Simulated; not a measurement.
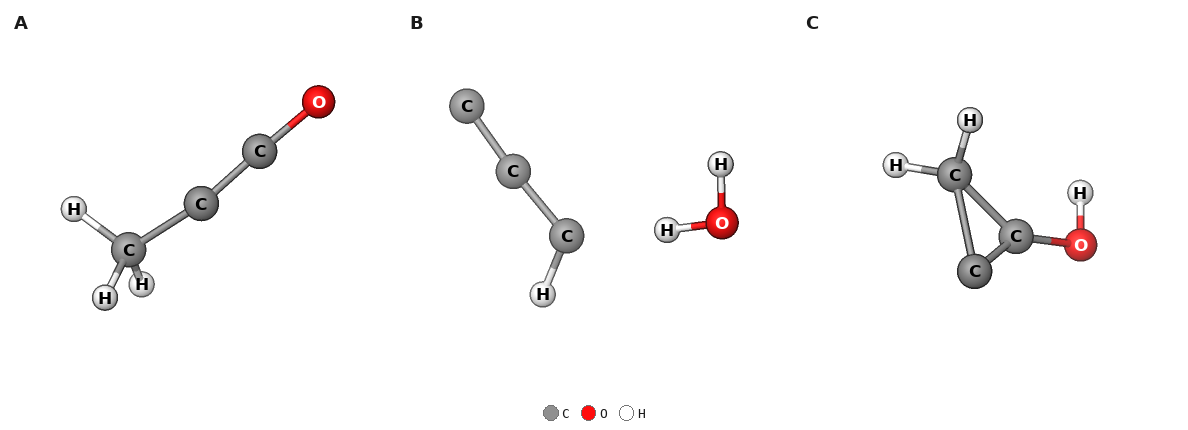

3 stationary structures of one formula. Charge −1, singlet. Geometries: PBE0-D4/def2-TZVPD. Electronic energies: RHF-CCSD(T) (frozen core)/def2-TZVPPD, without zero-point energy. No frequency run is at hand to confirm each as a minimum. Each is one conformer, not always the lowest.

> Which structure is the most stable?

A is lowest; C lies 241.7 kJ/mol above it (Cs), B lies 297.7 kJ/mol above it (Cs).

Timing: 3 timed runs behind this (CCSD(T)/def2-TZVPPD; inputs of 7 atoms) took 70 to 82 s of wall time each, on 2 threads of Arm Neoverse V1 or Arm Neoverse V2. The hosts were shared, and the program was a development build.
